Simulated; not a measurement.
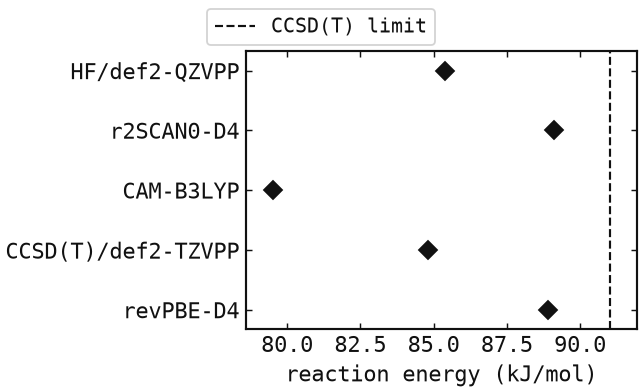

Electronic reaction energy of InHSeCl₂ ([Cl][In]([Cl])[SeH]) + H₂ ([H][H]) → InH₂SeCl ([Cl][InH][SeH]) + HCl (Cl) (SMILES in brackets) at several levels (functionals in def2-TZVPP unless a basis is named), isolated molecules at PBE0-D4 triple-zeta geometries, minima by their frequencies, no zero-point or thermal terms. The line is frozen-core CCSD(T) at the basis limit (MP2 extrapolated from triple and quadruple zeta, plus CCSD(T) less MP2 in a smaller set). No dispersion term is added to CAM-B3LYP. The distance of CCSD(T)/def2-TZVPP to the limit includes basis error. Core potentials past Kr. The limit lies 6.2 kJ/mol from CCSD(T)/def2-TZVPP, so the line itself is uncertain by a part of that.

Question: Which level comes closest to the line (CCSD(T) limit), and which misses most?

Answer: Closest r2SCAN0-D4 (89.1 kJ/mol), against 91.0 kJ/mol; farthest CAM-B3LYP (79.5 kJ/mol).

Question: Give the values.

Answer:
```tsv
level	kJ/mol	less CCSD(T) limit
HF/def2-QZVPP	85.4	−5.6
r2SCAN0-D4	89.1	−1.9
CAM-B3LYP	79.5	−11.5
CCSD(T)/def2-TZVPP	84.8	−6.2
revPBE-D4	88.9	−2.1
CCSD(T) limit	91.0	0.0
```

Caveats: no scalar relativity up to krypton; outer-core shells are correlated without core-valence functions, which makes the correlated values less sure; spin-orbit coupling is left out, and with In it can shift these values.
